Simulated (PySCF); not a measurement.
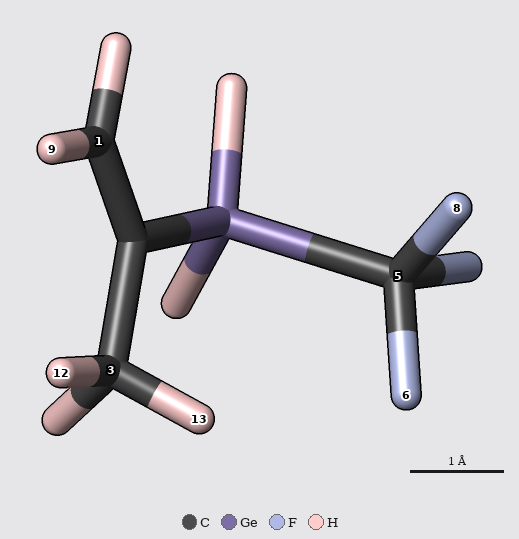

The input geometry (stick view, seen at a tilt; atoms are numbered from 1 in the order of the input). Sticks mark near contacts. Bond lengths as drawn: C–C 1.32 to 1.49 Å, C–F 1.35 Å, C–Ge 1.96 to 2.01 Å, C–H 1.08 to 1.09 Å and Ge–H 1.50 Å.

**NMR shielding calculation, with input and output: C4H7F3Ge**

System: C4H7F3Ge, SMILES C=[C](C)[GeH2][C](F)(F)F.
Method: GIAO BHandHLYP/pcseg-1 NMR shielding, non-relativistic, gas phase (PySCF 2.14.0).

The geometry comes from this level: GFN2-xTB. Figures and captions count atoms from 1; the log counts them from 0 in places.

Input:
```
{"job": {"kind": "nmr", "xc": "BHandHLYP", "basis": "pcseg-1", "pop": true}, "charge": 0, "multiplicity": 1}
C     -1.865615     0.695736     0.790527
C     -0.987868     0.209787    -0.074598
C     -1.268183    -0.954811    -0.968949
Ge     0.811937     0.986086    -0.213252
C      2.116798    -0.346926     0.540271
F      2.090983    -1.523848    -0.115938
F      3.387249     0.090966     0.481914
F      1.870147    -0.629599     1.832958
H     -2.850558     0.269823     0.904496
H     -1.631938     1.540198     1.419792
H     -1.132052    -0.665471    -2.011961
H     -2.282845    -1.321969    -0.833231
H     -0.568649    -1.765350    -0.760472
H      1.297410     1.196544    -1.620762
H      1.008772     2.226822     0.607293
```

The first line tells a small driver script what to run in PySCF; the rest is the geometry in Å.

Hardware: 1 CPU thread, shared host.

Launched with:
```bash
OMP_NUM_THREADS=1 python <driver script> task.json out
```

The program's output:
```
coarse grid: 61344 points
cycle   1  E = -2532.4239007139  dE =  4.366e-01  |g| = 8.407e-01  |ddm| = 3.802e+00
cycle   2  E = -2532.4105350533  dE =  1.337e-02  |g| = 9.536e-01  |ddm| = 1.146e+00
cycle   3  E = -2532.5663061592  dE = -1.558e-01  |g| = 4.721e-02  |ddm| = 5.853e-01
cycle   4  E = -2532.5667611034  dE = -4.549e-04  |g| = 2.246e-02  |ddm| = 6.815e-02
cycle   5  E = -2532.5668713893  dE = -1.103e-04  |g| = 5.632e-03  |ddm| = 2.522e-02
cycle   6  E = -2532.5668793318  dE = -7.943e-06  |g| = 2.168e-03  |ddm| = 7.315e-03
final grid: 130288 points
cycle   7  E = -2532.5668352973  dE =  5.028e-07  |g| = 2.612e-03  |ddm| = 4.418e-03
cycle   8  E = -2532.5668341465  dE =  1.151e-06  |g| = 3.393e-03  |ddm| = 5.134e-03
cycle   9  E = -2532.5668370335  dE = -2.887e-06  |g| = 8.551e-05  |ddm| = 2.891e-03
cycle  10  E = -2532.5668370349  dE = -1.420e-09  |g| = 2.461e-05  |ddm| = 8.012e-05
cycle  11  E = -2532.5668370351  dE = -1.614e-10  |g| = 1.119e-05  |ddm| = 4.180e-05
```

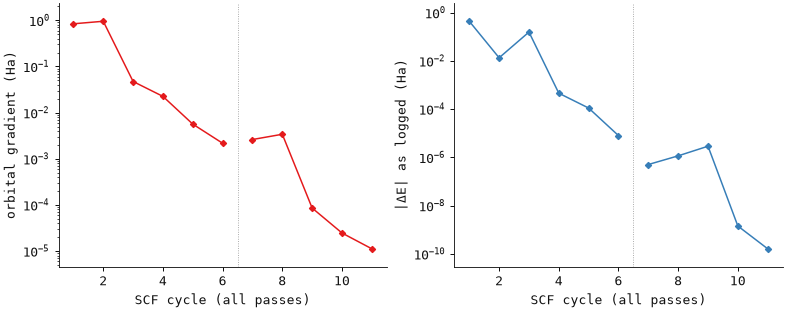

Convergence of the self-consistent field: orbital gradient and size of the energy change against the SCF cycle. The dotted line marks the change from a coarse to the final integration grid. The first 6 cycles use a coarse grid, the final grid takes over at cycle 7, and the field converges after 11 cycles in all.

```
converged SCF energy = -2532.5668370351

GIAO shielding tensors (ppm)
atom      isotropic    diamagn.    paramagn.     s11        s22        s33       span
  0 C       61.083     253.709    -192.627    -54.215     82.929    154.534    208.748
  1 C       46.989     259.668    -212.679    -61.851     29.467    173.351    235.203
  2 C      169.606     245.033     -75.427    154.113    158.064    196.640     42.526
  3 Ge    1595.825    2754.515   -1158.690   1527.128   1588.841   1671.507    144.379
  4 C       56.753     245.354    -188.601     49.015     49.766     71.478     22.463
  5 F      267.255     477.153    -209.899    170.094    277.832    353.838    183.744
  6 F      265.992     472.556    -206.564    167.062    278.554    352.360    185.299
  7 F      267.636     476.597    -208.961    167.879    281.574    353.455    185.576
  8 H       25.856      30.693      -4.837     22.412     25.047     30.109      7.697
  9 H       26.311      31.796      -5.485     22.511     23.998     32.424      9.913
 10 H       29.817      29.294       0.523     25.506     28.671     35.273      9.767
 11 H       29.863      29.603       0.260     25.893     27.987     35.710      9.817
 12 H       29.484      30.272      -0.787     24.204     30.332     33.916      9.713
 13 H       27.634      29.232      -1.598     21.606     22.610     38.688     17.082
 14 H       27.802      29.568      -1.767     21.422     22.925     39.058     17.637
```

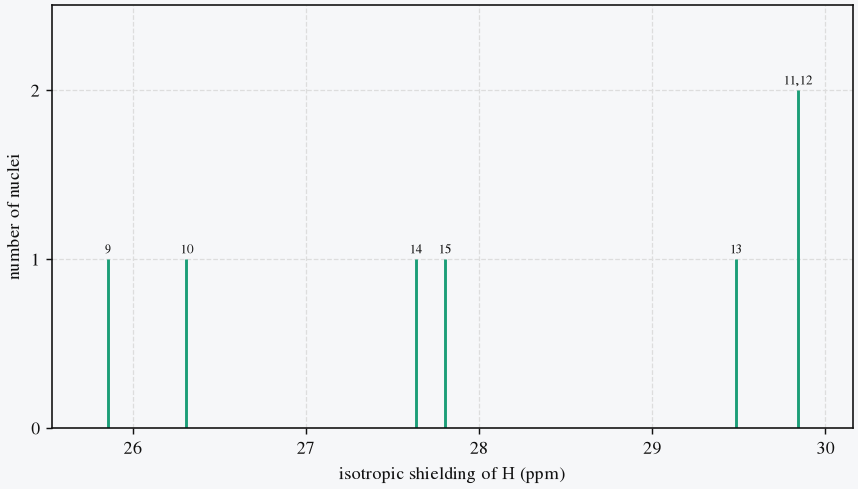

Isotropic shieldings of the hydrogen nuclei in this fixed geometry, labelled by atom number; shielding grows to the right, so chemical shift grows to the left. The least shielded is H9 (25.9 ppm), the most shielded H12 (29.9 ppm).

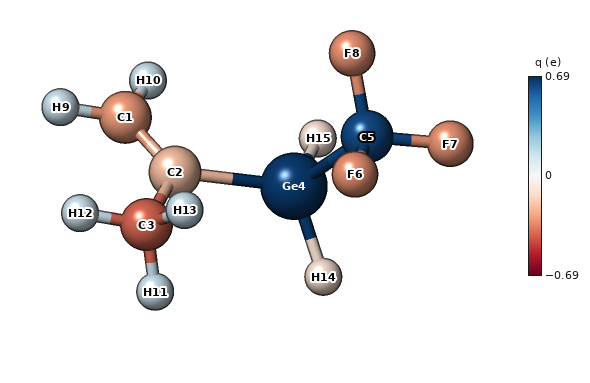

IAO charges, as the colour of each atom (ball-and-stick view, seen at a tilt; atoms are numbered from 1 in the order of the input). By element: C −0.39 to +0.62, Ge +0.66, F −0.31 to −0.30 and H −0.10 to +0.15 e.

Key numbers:

- outcome: converged
- total energy: −2532.566837 hartree
- HOMO: −8.95 eV
- LUMO: 0.58 eV
- dipole moment: 3.09 D
- isotropic shielding, C: 47.0 to 169.6 ppm
- isotropic shielding, Ge: 1595.8 ppm
- isotropic shielding, F: 266.0 to 267.6 ppm
- isotropic shielding, H: 25.9 to 29.9 ppm
- wall time: 18 s
- peak memory: 0.82 GiB

Remarks:

Settings chosen away from the usual ones: BHandHLYP/pcseg-1. Spin–orbit coupling is left out, which matters for the heavy atoms.

Hardware: one thread of AMD EPYC 7R13. The machine was shared with other jobs.
